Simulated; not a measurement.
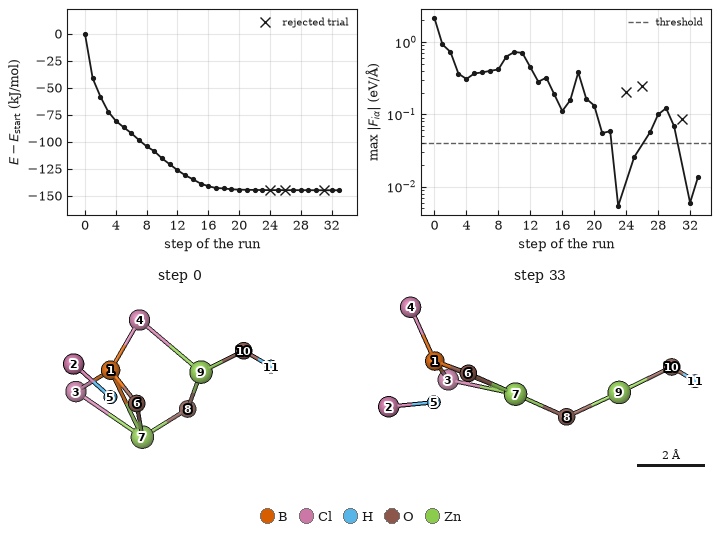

First and last geometry of a constrained relaxation of Zn2BH2O3Cl3, with the history of the run. The picture is a ball-and-stick view, seen from a free direction.

The reaction that was planned forms B1–O6, Cl2–H5 and breaks B1–Cl2, H5–O6 (atoms numbered from 1 in input order).

Theory: RKS PBE0-D4/def2-SVP.

Input file:
```yaml
crystal:
  periodic: [false, false, false]
  atoms:
    - {symbol: B, position_ang: [0.870400, -0.766500, -0.670800]}
    - {symbol: Cl, position_ang: [2.724400, -1.330900, 0.152100]}
    - {symbol: Cl, position_ang: [0.991400, -0.578400, -2.490900]}
    - {symbol: Cl, position_ang: [-0.449700, -1.850900, -0.130400]}
    - {symbol: H, position_ang: [2.180200, 0.009300, 0.523200]}
    - {symbol: O, position_ang: [0.917800, 0.465800, -0.028800]}
    - {symbol: Zn, position_ang: [-0.009800, 1.445400, -1.587300]}
    - {symbol: O, position_ang: [-1.601000, 1.161500, -1.056800]}
    - {symbol: Zn, position_ang: [-1.346900, 0.299600, 0.563700]}
    - {symbol: O, position_ang: [-1.897600, 0.195800, 2.193300]}
    - {symbol: H, position_ang: [-2.379200, 0.949300, 2.532700]}
basis:
  gaussian: {orbitals: def2-SVP}
hamiltonian: {xc: pbe0, dispersion: d4}
relax: {f_tol: 0.04, max_steps: 150, escape_saddle: false, constraints: [{distance: [0, 5]}, {distance: [1, 4]}, {distance: [0, 1]}, {distance: [4, 5]}]}
```

Command:
```bash
dft run in.yaml --threads 4 --pin off --events-out ev --progress --plain --max-ram 66560MiB --backend cuda --devices 0, --max-vram 37GiB
```

What do the curves and the structures tell?

Answer. It converged. Cl4 moves most after the best rigid fit: 2.78 Å. Largest moves by element: Cl 2.78 Å, O 2.52 Å, H 2.16 Å, Zn 1.88 Å, B 1.13 Å. Among the contacts that change: Cl4–Zn9 2.431 → 6.850 Å, B1–Zn9 2.753 → 5.696 Å, O6–Zn9 2.347 → 4.870 Å, O6–Zn7 2.061 → 1.876 Å. Bonds break, among them: Cl4–Zn9 (2.43 → 6.85 Å). Bond angles that change, for instance: O6–Zn7–O8 96.1° → 161.9°, O8–Zn9–O10 144.2° → 177.3°, Zn7–O8–Zn9 102.8° → 130.3°. Over 30 accepted moves (33 points after the start) the energy falls by 145.0 kJ/mol. Largest force component left free by the constraints: 2.2 eV/Å at the start, 0.014 eV/Å at the end. The line search rejected the trial steps at points 24, 26, 31 of the run, counted from 0. The forces were under the threshold at step 23 (counted from 0), but the run went on from there.

```json
{"step": "0", "E − E(0), kJ/mol": "0.00", "largest force component, eV/Å": "2.1525", "note": ""}
{"step": "1", "E − E(0), kJ/mol": "-41.27", "largest force component, eV/Å": "0.9295", "note": ""}
{"step": "2", "E − E(0), kJ/mol": "-58.11", "largest force component, eV/Å": "0.7333", "note": ""}
{"step": "3", "E − E(0), kJ/mol": "-71.99", "largest force component, eV/Å": "0.3669", "note": ""}
{"step": "4", "E − E(0), kJ/mol": "-80.63", "largest force component, eV/Å": "0.3094", "note": ""}
{"step": "5", "E − E(0), kJ/mol": "-86.49", "largest force component, eV/Å": "0.3692", "note": ""}
{"step": "6", "E − E(0), kJ/mol": "-92.00", "largest force component, eV/Å": "0.3820", "note": ""}
{"step": "7", "E − E(0), kJ/mol": "-98.40", "largest force component, eV/Å": "0.4017", "note": ""}
{"step": "8", "E − E(0), kJ/mol": "-104.26", "largest force component, eV/Å": "0.4195", "note": ""}
{"step": "9", "E − E(0), kJ/mol": "-108.78", "largest force component, eV/Å": "0.6329", "note": ""}
{"step": "10", "E − E(0), kJ/mol": "-115.42", "largest force component, eV/Å": "0.7316", "note": ""}
{"step": "11", "E − E(0), kJ/mol": "-120.87", "largest force component, eV/Å": "0.7113", "note": ""}
{"step": "12", "E − E(0), kJ/mol": "-126.32", "largest force component, eV/Å": "0.4505", "note": ""}
{"step": "14", "E − E(0), kJ/mol": "-134.73", "largest force component, eV/Å": "0.3230", "note": ""}
{"step": "15", "E − E(0), kJ/mol": "-138.73", "largest force component, eV/Å": "0.1894", "note": ""}
{"step": "16", "E − E(0), kJ/mol": "-141.16", "largest force component, eV/Å": "0.1115", "note": ""}
{"step": "17", "E − E(0), kJ/mol": "-142.88", "largest force component, eV/Å": "0.1572", "note": ""}
{"step": "18", "E − E(0), kJ/mol": "-143.21", "largest force component, eV/Å": "0.3816", "note": ""}
{"step": "20", "E − E(0), kJ/mol": "-144.36", "largest force component, eV/Å": "0.1328", "note": ""}
{"step": "21", "E − E(0), kJ/mol": "-144.53", "largest force component, eV/Å": "0.0551", "note": ""}
{"step": "22", "E − E(0), kJ/mol": "-144.63", "largest force component, eV/Å": "0.0586", "note": ""}
{"step": "23", "E − E(0), kJ/mol": "-144.76", "largest force component, eV/Å": "0.0054", "note": ""}
{"step": "25", "E − E(0), kJ/mol": "-144.80", "largest force component, eV/Å": "0.0256", "note": ""}
{"step": "26", "E − E(0), kJ/mol": "-144.76", "largest force component, eV/Å": "0.2473", "note": "rejected"}
{"step": "27", "E − E(0), kJ/mol": "-144.84", "largest force component, eV/Å": "0.0568", "note": ""}
{"step": "28", "E − E(0), kJ/mol": "-144.85", "largest force component, eV/Å": "0.0999", "note": ""}
{"step": "29", "E − E(0), kJ/mol": "-144.88", "largest force component, eV/Å": "0.1220", "note": ""}
{"step": "31", "E − E(0), kJ/mol": "-144.87", "largest force component, eV/Å": "0.0867", "note": "rejected"}
{"step": "32", "E − E(0), kJ/mol": "-144.92", "largest force component, eV/Å": "0.0060", "note": ""}
{"step": "33", "E − E(0), kJ/mol": "-144.96", "largest force component, eV/Å": "0.0137", "note": ""}
```

Time and hardware: the PBE0-D4/def2-SVP run behind this (11 atoms in its input) needed 2.2 min of wall time on one NVIDIA H100 GPU, with 4 threads of AMD EPYC 7R13. The host and GPU were shared, so the time is rough. The program was a development build.
